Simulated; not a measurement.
# Glassy 97GeO₂-3Na₂O (mol %): density of states

Glassy 97GeO₂-3Na₂O (mol %). The cell has 93 atoms. It was melted and quenched with a classical force field, then relaxed with the functional used here. Computed with PBE (a plane-wave cutoff of 420 eV and the Γ point alone). The curves show what each element contributes.

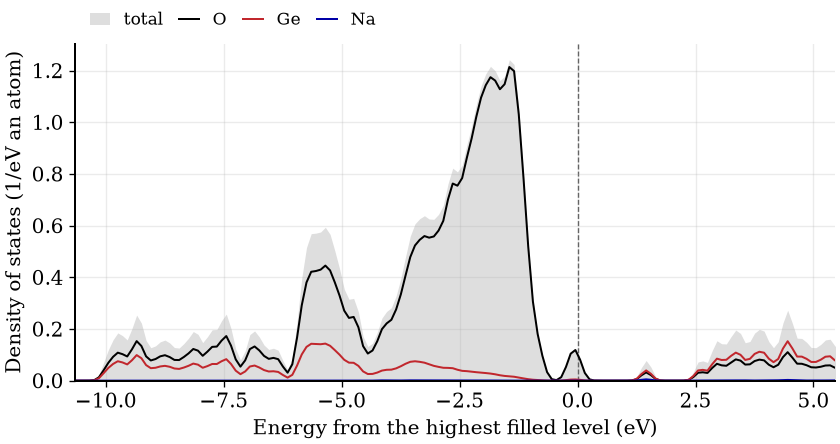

The gap between the highest filled and the lowest empty level is 1.5 eV. Only the Γ point was run; other k-points may narrow this a little. The uppermost 1.5 eV of filled states are almost all O p. The lone peak at 1.5 eV is a single level: the Γ point catches only the bottom of that band, and more k-points would fill the empty stretch above it. PBE as a rule gives too small a gap. Another cell of the same composition would give somewhat different levels, above all at the edges of the gap, where single levels can stand apart from the rest.

Cost of the run (SCF and DOS, PBE, Na2Ge30O61, 93 atoms, k-mesh 1×1×1, cutoff 420 eV): 30 s of wall time on 4 threads of Intel Xeon Platinum 8488C (Sapphire Rapids), shared host.
